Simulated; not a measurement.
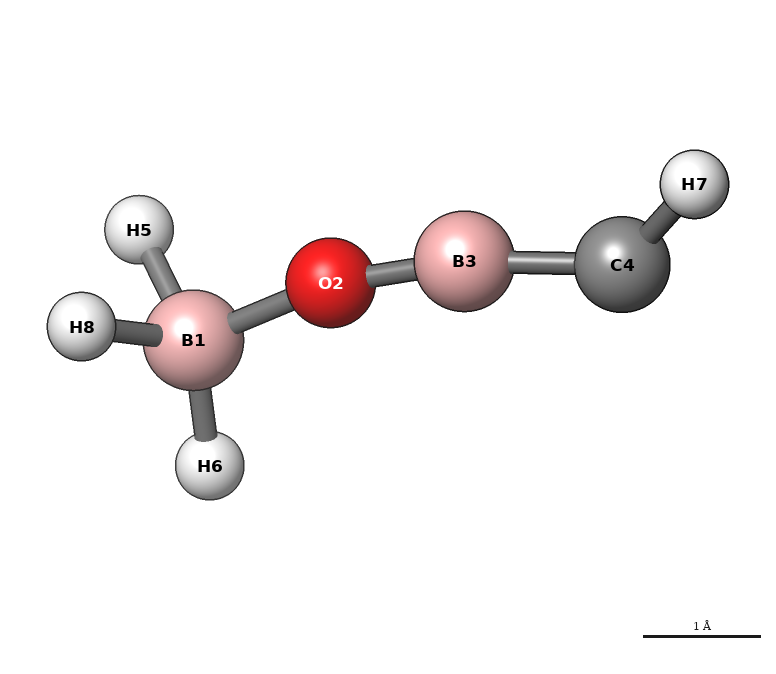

The atoms are numbered. The computed structure is the end point of a PBE-D4/def2-SVP optimisation. No frequency run is at hand to confirm it as a minimum.

### What is the geometry at C4?

C4 has 2 neighbours (B3 at 1.43, H7 at 1.10 Å); the arrangement is bent.

The run behind this (8 atoms in its input) took 12 s (wall time) on 2 threads of Intel Xeon 6975P-C. The host was shared, so the time is rough. The program was a development build.
